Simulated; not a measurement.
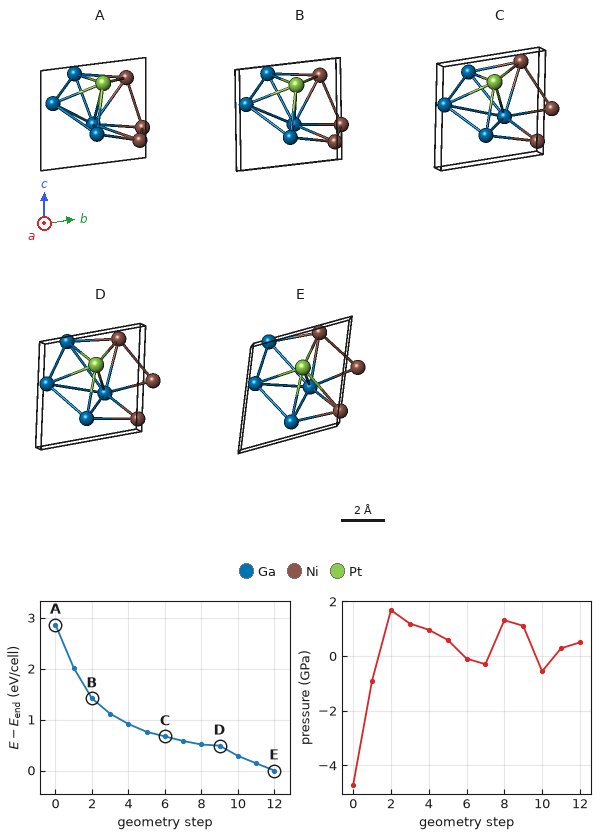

Frames of a relaxation of an amorphous cell of composition Ga4Ni3Pt (coarse preliminary run), marked on the history of the run. Style: ball-and-stick. Shown: the cell of the calculation, along the a axis.

Case: atoms packed at random at 1.16 times the crystal's volume.

These are results of DFT PBE, scalar-relativistic, plane waves, PAW, not measurements. Settings: plane-wave cutoff 420 eV; k-point mesh 3 × 3 × 3; occupations gaussian; smearing width 0.1 eV; collinear spin; cell and atoms relaxed; force threshold 0.04 eV/Å; at most 70 steps.

Q: Describe the path.

A: The run was cut off at its time limit before the relaxation converged, so the last structure is only a point on the way. The atom that moves furthest relative to the cell is a Ni atom (1.44 Å along [−1 2 2]). Largest moves by element: Ni 1.44 Å, Pt 1.04 Å, Ga 0.88 Å. The volume changes by −12.9 %, with a 5.370 → 4.847 Å (−9.7 %), b 4.984 → 4.820 Å (−3.3 %), c 4.719 → 5.056 Å (+7.1 %), α 82.8° → 67.8°, β 89.5° → 93.7°, γ 88.2° → 92.2°. Near-neighbour distances that change, for instance: Ga–Ni 4.462 → 2.533 Å, Ni–Ni 2.497 → 4.312 Å, Ni–Pt 4.740 → 2.943 Å, Ga–Ni 4.219 → 2.451 Å. New bonds form: Ga–Ni (4.22 → 2.45 Å). Bonds break: Ni–Ni (2.50 → 4.31 Å). Bond angles that change, for instance: Ga–Ni–Ga 124.9° → 62.2°, Ga–Ni–Ni 102.0° → 55.4°, Ga–Ni–Ni 110.1° → 79.6°. Over 12 geometry steps the energy falls by 2.865 eV per cell of the calculation. Largest force component: 1.2 eV/Å at the start, 0.9 eV/Å at the end. The pressure goes from −4.72 to 0.50 GPa. The program noted that the starting moments weren't kept. Cost: 9.2 min on 2 threads of Arm Neoverse V1, on a shared host, peak memory 0.61 GiB. From step 0 to 2: a Ni atom moves most (0.30 Å), volume −9.6 %, energy −1.449 eV per cell of the calculation. From step 2 to 6: a Ni atom moves most (0.62 Å), volume −2.2 %, energy −0.746 eV per cell of the calculation. From step 6 to 9: a Ga atom moves most (0.48 Å), volume −1.4 %, energy −0.182 eV per cell of the calculation. From step 9 to 12: a Ga atom moves most (0.51 Å), volume −0.1 %, energy −0.488 eV per cell of the calculation.

Limits of the set-up: the k-point mesh is coarse for a cell with partly filled bands; the periodic images lie only 4.7 Å apart, so the values are limited by the cell's size.
